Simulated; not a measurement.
# Hf5N4: single-point calculation

Hf5N4 (slab, 9 atoms in the cell), set up with DFT, PBEsol, plane waves, PAW.

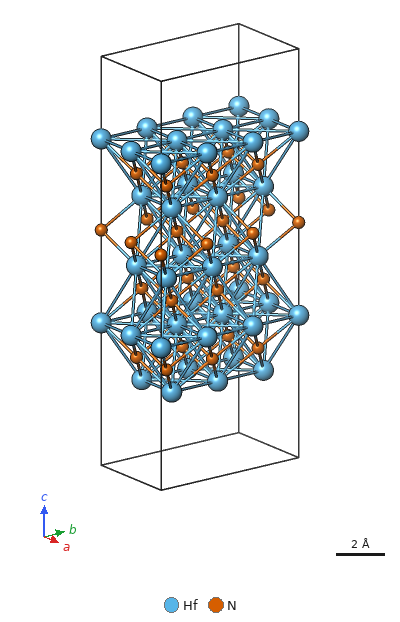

**Figure 1.** The structure as given in the input (ball-and-stick view of the 2 × 3 repeat of the cell, with the vacuum cut short, seen slightly off an axis).

**Input file**
```yaml
crystal:
  lattice:
    - [3.1830776067, 0.0, 0.0]
    - [-1.5915388034, 2.7566260696, 0.0]
    - [0.0, 0.0, 25.3958879309]
  atoms:
    - { symbol: Hf, position: [0.3333333333, 0.6666666667, 0.2967130039] }
    - { symbol: "N", position: [0.6666666667, 0.3333333333, 0.3467718442] }
    - { symbol: Hf, position: [0.0, 0.0, 0.3964015733] }
    - { symbol: "N", position: [0.3333333333, 0.6666666667, 0.4487529187] }
    - { symbol: Hf, position: [0.6666666667, 0.3333333333, 0.499999999] }
    - { symbol: "N", position: [0.0, 0.0, 0.5512470802] }
    - { symbol: Hf, position: [0.3333333333, 0.6666666667, 0.6035984263] }
    - { symbol: "N", position: [0.6666666667, 0.3333333333, 0.6532281557] }
    - { symbol: Hf, position: [0.0, 0.0, 0.7032869987] }
kpoints:
  mp_grid: { grid: [12, 12, 1] }
hamiltonian:
  xc: pbesol
  pseudopotentials: { kind: paw, source: jth }
scf:
  occupations: { method: gaussian, width: 0.1 }
output:
  forces: true
  eigenvalues: true
efield:
  axis: 3
  dipole_correction: true
  ramp_width: 0.04
```

Command:
```bash
dft run input.yaml --threads 2 --pin off --max-ram 4096MiB --backend cpu --events-out ev --progress --plain --runs-dir out
```

**The program's output**
```
Error: inconsistent input (hamiltonian.pseudopotentials.source, hamiltonian.xc, hamiltonian.pseudopotentials.xc_functional): this build's library has no table of `source: jth` for `kind: paw` and the PBEsol files: it has one for `kind: paw` and the PBE files, or for `kind: paw` and the LDA files. Leave `source` out
```

**Outcome**

```json
{"quantity": "outcome", "value": "refused by the program"}
{"quantity": "hardware", "value": "2 threads of AMD EPYC (Zen 3), 64 GiB of memory available, shared host"}
```

**Diagnosis**

Settings chosen away from the usual ones: hamiltonian.pseudopotentials set to {"kind": "paw", "source": "jth"}; basis.ecutwfc removed. The program refused the input: “inconsistent input (hamiltonian.pseudopotentials.source, hamiltonian.xc, hamiltonian.pseudopotentials.xc_functional): this build's library has no table of `source: jth` for `kind: paw` and the PBEsol files: it has one for `kind: paw` and the PBE files, or for `kind: paw` and the LDA files. Leave `source` out”

The run behind this (9 atoms in its input) lasted 0.03 s of wall time on 2 threads of AMD EPYC 7R13 (Zen 3). The machine was shared with other jobs. The program was a development build.
